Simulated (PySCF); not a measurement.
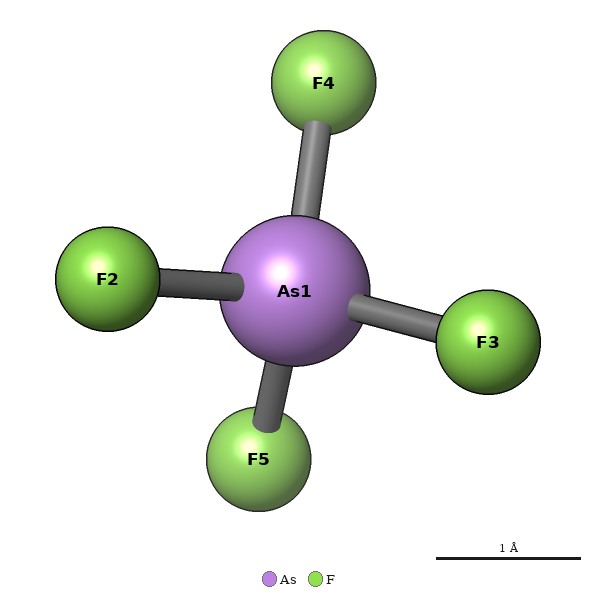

Numbered structure. State: charge +1, singlet. Computed geometry: PBE0/def2-SVP optimisation.

Q: How are the neighbours of atom 1 arranged?

A: As1 has 4 neighbours (F2 at 1.65, F3 at 1.65, F4 at 1.65, F5 at 1.65 Å); the arrangement is tetrahedral.

The run behind this (5 atoms in its input) took 9.5 s (wall time) on 4 threads (processor not recorded).
